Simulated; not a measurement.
# The band structure of puckered GeSe bilayer

Puckered GeSe bilayer; a = 4.316 Å and b = 3.930 Å in the plane. The bands below were taken from a PBE calculation by the program (a plane-wave cutoff of 420 eV and 10 × 12 × 1 k-points). Zero is the top of the valence band.

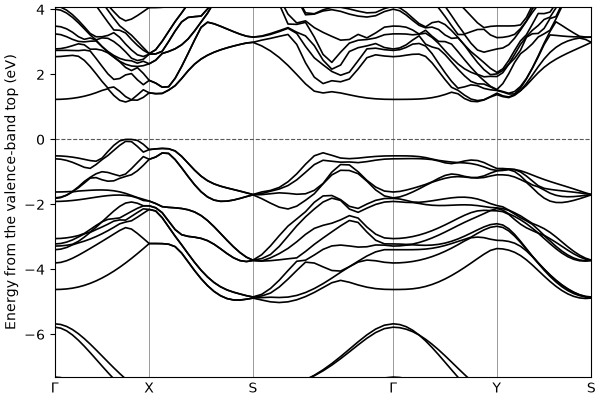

Both band edges lie between X and Γ (about 25 % of the way from X) on this path. The gap is 1.15 eV and direct on this path, to within 0.01 eV. Another minimum, between Y and Γ (about 19 % of the way from Y), lies only 10 meV higher. The uppermost set of filled bands, 12 in number, spans 5.0 eV on these lines. Gaps from PBE tend to fall short of measured ones, often by a third or more. Spin–orbit coupling isn't included.

```
point  highest filled (eV)  lowest empty (eV)  difference (eV)
    Γ                −0.51               1.23             1.74
    X                −0.31               1.43             1.75
    S                −1.70               2.99             4.68
    Y                −0.90               1.38             2.27
```

The run (SCF, bands and DOS, PBE-D3(BJ), GeSe, 8 atoms, k-mesh 10×12×1, cutoff 420 eV) took 98 s on 4 threads of Arm Neoverse V1, shared host.
